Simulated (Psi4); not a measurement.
## Run report: SiH₃O₃, single-point calculation

The run: single-point calculation of SiH₃O₃, multiplicity 2. Method and program: B3LYP/cc-pVDZ, UKS (Psi4 1.11).

The geometry comes from this level: PBE0-D4/def2-TZVP.

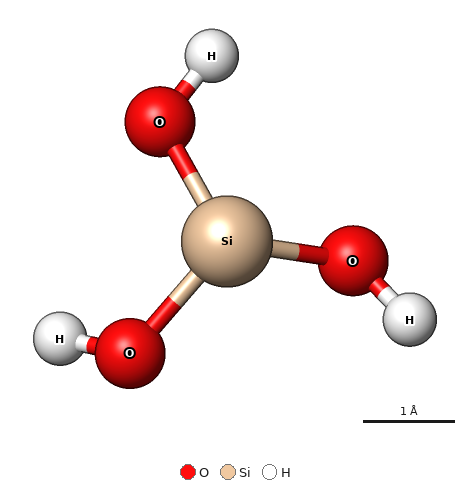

The input geometry (ball-and-stick view, seen at a tilt).

Input (calc.dat):
```
memory 1.6 GB

molecule mol {
  0 2
  O     -1.063800     1.054700     0.036100
  Si    -0.335000    -0.422100    -0.018100
  O      0.492000    -0.811700     1.340300
  O      0.775900    -0.339900    -1.225000
  H     -1.837900     1.138500     0.595900
  H      1.450300    -0.764600     1.282500
  H      0.518500     0.145200    -2.011700
  symmetry c1
}

set {
  basis cc-pVDZ
  reference uks
  scf_type df
  guess sadno
}

result = energy("b3lyp")
```

Run on 1 thread of INTEL XEON PLATINUM @ 2.30GHz (Emerald Rapids), 24 GiB of memory available, shared host.

Command:
```bash
psi4 calc.dat calc.out -n 1
```

What the program printed:
```
Psi4 1.11 release

   => Loading Basis Set <=

    Name: CC-PVDZ
    Role: ORBITAL
    Keyword: BASIS

         ---------------------------------------------------------
                                   SCF
                              UKS Reference
                        1 Threads,   1525 MiB Core
         ---------------------------------------------------------

  ==> Geometry <==

    Molecular point group: c1
    Full point group: C1

    Geometry (in Angstrom), charge = 0, multiplicity = 2:

       Center              X                  Y                   Z               Mass
    ------------   -----------------  -----------------  -----------------  -----------------
         O           -0.988142938391     1.217209113113     0.013552663849    15.994914619570
         SI          -0.259342938391    -0.259590886887    -0.040647336151    27.976926534650
         O            0.567657061609    -0.649190886887     1.317752663849    15.994914619570
         O            0.851557061609    -0.177390886887    -1.247547336151    15.994914619570
         H           -1.762242938391     1.301009113113     0.573352663849     1.007825032230
         H            1.525957061609    -0.602090886887     1.259952663849     1.007825032230
         H            0.594157061609     0.307709113113    -2.034247336151     1.007825032230

  Running in c1 symmetry.

  Rotational constants: A =      0.25474  B =      0.22756  C =      0.13218 [cm^-1]
  Rotational constants: A =   7636.76793  B =   6821.96969  C =   3962.53416 [MHz]
  Nuclear repulsion =  178.079687403550224

  Charge       = 0
  Multiplicity = 2
  Electrons    = 41
  Nalpha       = 21
  Nbeta        = 20

  ==> Algorithm <==

  SCF Algorithm Type is DF.
  DIIS enabled.
  MOM disabled.
  Fractional occupation disabled.
  Guess Type is SADNO.
  Energy threshold   = 1.00e-06
  Density threshold  = 1.00e-06
  Integral threshold = 1.00e-12

  ==> Primary Basis <==

  Basis Set: CC-PVDZ
    Blend: CC-PVDZ
    Number of shells: 35
    Number of basis functions: 75
    Number of Cartesian functions: 79
    Spherical Harmonics?: true
    Max angular momentum: 2

  ==> DFT Potential <==

   => LibXC <=

    Version 7.1.2

   => Composite Functional: B3LYP <=

    B3LYP Hyb-GGA Exchange-Correlation Functional

    Deriv               =              1
    GGA                 =           TRUE
    Meta                =          FALSE

    Exchange Hybrid     =           TRUE
    MP2 Hybrid          =          FALSE

   => Exchange Functionals <=

    0.0800   Slater exchange
    0.7200         Becke 88

   => Exact (HF) Exchange <=

    0.2000               HF

   => Correlation Functionals <=

    0.1900   Vosko, Wilk & Nusair (VWN5_RPA)
    0.8100   Lee, Yang & Parr

   => LibXC Density Thresholds  <==

    XC_HYB_GGA_XC_B3LYP:  1.00E-15

   => Molecular Quadrature <=

    Radial Scheme          =       TREUTLER
    Pruning Scheme         =           NONE
    Nuclear Scheme         =       TREUTLER

    Blocking Scheme        =         OCTREE
    BS radius alpha        =              1
    Pruning alpha          =              1
    Radial Points          =             75
    Spherical Points       =            302
    Total Points           =         151788
    Total Blocks           =           1198
    Max Points             =            256
    Max Functions          =             75
    Weights Tolerance      =       1.00E-15

   => Loading Basis Set <=

    Name: (CC-PVDZ AUX)
    Role: JKFIT
    Keyword: DF_BASIS_SCF

  ==> Integral Setup <==

  DFHelper Memory: AOs need 0.018 GiB; user supplied 0.846 GiB.
  SCF_SUBTYPE=INCORE selected. In-core MEM_DF algorithm will be used.
  Using in-core AOs.

  ==> MemDFJK: Density-Fitted J/K Matrices <==

    J tasked:                   Yes
    K tasked:                   Yes
    wK tasked:                   No
    Memory [MiB]:               866
    Algorithm:                 Core
    Schwarz Cutoff:           1E-12
    Mask sparsity (%):       0.0000
    Fitting Condition:        1E-10

   => Auxiliary Basis Set <=

  Basis Set: (CC-PVDZ AUX)
    Blend: CC-PVDZ-JKFIT
    Number of shells: 135
    Number of basis functions: 391
    Number of Cartesian functions: 448
    Spherical Harmonics?: true
    Max angular momentum: 3

  Cached 100.0% of DFT collocation blocks in 0.271 [GiB].

  Minimum eigenvalue in the overlap matrix is 2.6248525228E-02.
  Reciprocal condition number of the overlap matrix is 6.7716459776E-03.
    Using symmetric orthogonalization.

  ==> Pre-Iterations <==

   -------------------------------------------------------
    Irrep   Nso     Nmo     Nalpha   Nbeta   Ndocc  Nsocc
   -------------------------------------------------------
     A         75      75      21      20      20       1
   -------------------------------------------------------
    Total      75      75      21      20      20       1
   -------------------------------------------------------

  ==> Iterations <==

                           Total Energy        Delta E     RMS |[F,P]|

   @DF-UKS iter   1:  -515.86904446897336   -5.15869e+02   2.63877e-02 ADIIS/DIIS
   @DF-UKS iter   2:  -516.99647900786840   -1.12743e+00   5.34135e-03 ADIIS/DIIS
   @DF-UKS iter   3:  -517.04960918180734   -5.31302e-02   2.06764e-03 ADIIS/DIIS
   @DF-UKS iter   4:  -517.05815418427278   -8.54500e-03   7.10366e-04 ADIIS/DIIS
   @DF-UKS iter   5:  -517.05907666443306   -9.22480e-04   2.63225e-04 ADIIS/DIIS
   @DF-UKS iter   6:  -517.05922398531004   -1.47321e-04   4.05808e-05 DIIS
   @DF-UKS iter   7:  -517.05922703760950   -3.05230e-06   2.65538e-05 DIIS
   @DF-UKS iter   8:  -517.05922856912753   -1.53152e-06   2.99904e-06 DIIS
   @DF-UKS iter   9:  -517.05922861170848   -4.25810e-08   8.85737e-07 DIIS
  Energy and wave function converged.

  ==> Post-Iterations <==

   Electrons on quadrature grid:
      Nalpha   =   20.9999963682 ; deviation = -3.632e-06
      Nbeta    =   19.9999965844 ; deviation = -3.416e-06
      Ntotal   =   40.9999929526 ; deviation = -7.047e-06

   @Spin Contamination Metric:   1.483424586E-03
   @S^2 Expected:                7.500000000E-01
   @S^2 Observed:                7.514834246E-01
   @S   Expected:                5.000000000E-01
   @S   Observed:                5.000000000E-01

    Orbital Energies [Eh]
    ---------------------

    Alpha Occupied:

       1A    -66.191392     2A    -19.144854     3A    -19.142598
       4A    -19.136601     5A     -5.330863     6A     -3.690429
       7A     -3.689461     8A     -3.689108     9A     -1.028761
      10A     -1.000306    11A     -0.994936    12A     -0.578953
      13A     -0.520506    14A     -0.520101    15A     -0.399352
      16A     -0.382882    17A     -0.364972    18A     -0.355291
      19A     -0.333381    20A     -0.315046    21A     -0.194952

    Alpha Virtual:

      22A      0.049881    23A      0.057107    24A      0.067773
      25A      0.126547    26A      0.129034    27A      0.186568
      28A      0.289326    29A      0.351125    30A      0.361218
      31A      0.364623    32A      0.419473    33A      0.459144
      34A      0.526567    35A      0.615003    36A      0.630558
      37A      0.644889    38A      0.751437    39A      0.760162
      40A      0.943703    41A      0.979025    42A      0.987802
      43A      1.012651    44A      1.027460    45A      1.069251
      46A      1.150634    47A      1.160221    48A      1.184202
      49A      1.347523    50A      1.349666    51A      1.364237
      52A      1.444035    53A      1.455074    54A      1.488752
      55A      1.769409    56A      1.836494    57A      1.944501
      58A      2.112230    59A      2.118229    60A      2.129425
      61A      2.597419    62A      2.663358    63A      2.766926
      64A      2.787701    65A      2.833710    66A      2.864383
      67A      2.904983    68A      2.919744    69A      2.941575
      70A      3.010113    71A      3.086392    72A      3.116290
      73A      3.617796    74A      3.625808    75A      3.643183

    Beta Occupied:

       1A    -66.188425     2A    -19.141100     3A    -19.139886
       4A    -19.134216     5A     -5.326895     6A     -3.687191
       7A     -3.686901     8A     -3.682692     9A     -1.021819
      10A     -0.992394    11A     -0.989219    12A     -0.571339
      13A     -0.516882    14A     -0.513835    15A     -0.380791
      16A     -0.374493    17A     -0.360770    18A     -0.348649
      19A     -0.324232    20A     -0.310596

    Beta Virtual:

      21A     -0.075164    22A      0.056131    23A      0.066483
      24A      0.074473    25A      0.140775    26A      0.145061
      27A      0.191767    28A      0.314636    29A      0.358572
      30A      0.367009    31A      0.370695    32A      0.440120
      33A      0.483841    34A      0.562783    35A      0.618184
      36A      0.634055    37A      0.649985    38A      0.759056
      39A      0.767969    40A      0.948425    41A      0.985706
      42A      0.992373    43A      1.019179    44A      1.034428
      45A      1.074442    46A      1.153681    47A      1.162208
      48A      1.188129    49A      1.350003    50A      1.351624
      51A      1.365450    52A      1.446233    53A      1.457354
      54A      1.492569    55A      1.772914    56A      1.839694
      57A      1.948279    58A      2.114912    59A      2.120313
      60A      2.132610    61A      2.604919    62A      2.670242
      63A      2.772391    64A      2.795505    65A      2.839357
      66A      2.870684    67A      2.909813    68A      2.922849
      69A      2.946333    70A      3.016870    71A      3.091434
      72A      3.122306    73A      3.620521    74A      3.629020
      75A      3.646155

    Final Occupation by Irrep:
              A
    DOCC [    20 ]
    SOCC [     1 ]
    NA   [    21 ]
    NB   [    20 ]

  @DF-UKS Final Energy:  -517.05922861170848

   => Energetics <=

    Nuclear Repulsion Energy =            178.0796874035502242
    One-Electron Energy =               -1068.8501300291939060
    Two-Electron Energy =                 412.4747493123007871
    DFT Exchange-Correlation Energy =     -38.7635352983656247
    Empirical Dispersion Energy =           0.0000000000000000
    VV10 Nonlocal Energy =                  0.0000000000000000
    Total Energy =                       -517.0592286117084768

  UHF NO Occupations:
  HONO-2 :   19  A 1.9999137
  HONO-1 :   20  A 1.9994665
  HONO-0 :   21  A 1.0000000
  LUNO+0 :   22  A 0.0005335
  LUNO+1 :   23  A 0.0000863
  LUNO+2 :   24  A 0.0000488
  LUNO+3 :   25  A 0.0000346

Computation Completed

Properties will be evaluated at   0.000000,   0.000000,   0.000000 [a0]

Properties computed using the SCF density matrix

 Multipole Moments:

 ------------------------------------------------------------------------------------
     Multipole            Electronic (a.u.)      Nuclear  (a.u.)        Total (a.u.)
 ------------------------------------------------------------------------------------

 L = 1.  Multiply by 2.5417464519 to convert [e a0] to [Debye]
 Dipole X            :         -0.5093134            0.3319106           -0.1774028
 Dipole Y            :         -0.6454475            0.9399000            0.2944525
 Dipole Z            :         -0.0127326           -0.1888607           -0.2015933
 Magnitude           :                                                    0.3985146

 ------------------------------------------------------------------------------------

	total time  =          4 seconds =       0.07 minutes

    Psi4 run time: 0:00:04.40
```

Key numbers:

```json
{"quantity": "outcome", "value": "converged"}
{"quantity": "total energy", "value": "−517.059229 hartree"}
{"quantity": "basis functions", "value": "75"}
{"quantity": "⟨S²⟩", "value": "0.751"}
{"quantity": "dipole moment", "value": "1.01 D"}
{"quantity": "wall time", "value": "5.4 s"}
{"quantity": "peak memory", "value": "0.54 GiB"}
```
